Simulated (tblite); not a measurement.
# BCl5SSi: the cost of one run

Programs: tblite 0.8.0 and PySCF 2.14.0. All values are calculated, for the isolated system unless a continuum is named. Atoms count from 0, parts from 1.

## 1. Starting point

8 atoms, charge 0, multiplicity 1; geometry: distance geometry start.

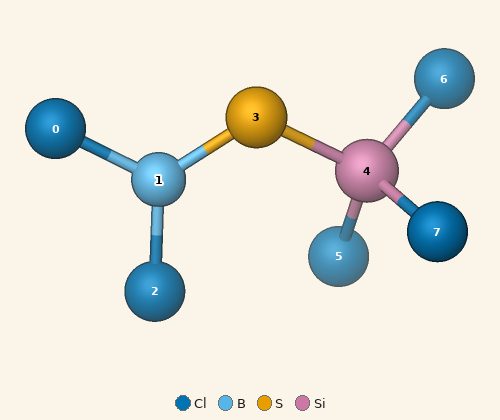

The starting geometry (chlorine blue, boron blue, sulfur amber, silicon pink), atoms numbered.

## 2. Geometry optimisation with GFN2-xTB

The job: settings as JSON, then the geometry in Å.

```
{"job": {"kind": "relax", "xc": "GFN2-xTB", "basis": "xTB"}, "charge": 0, "multiplicity": 1}
Cl     3.515509    -1.046650    -0.231551
B      1.895185    -0.149023    -0.032637
Cl     1.994856     1.675610     0.073171
S      0.361224    -1.181086     0.277769
Si    -1.457061    -0.092159     0.032344
Cl    -1.181839     1.661562    -1.064594
Cl    -2.899141    -1.226214    -0.947209
Cl    -2.249094     0.391428     1.912201
```

Method: GFN2-xTB geometry optimisation, gas phase.

On the command line:

```bash
OMP_NUM_THREADS=1 python cluster_run.py task.json out
```

The driver reads the jobs from task.json and runs them one after another.

Q: Estimate the wall time of this first job on 1 thread of Arm Neoverse V1, shared host.

About 4.2 s.
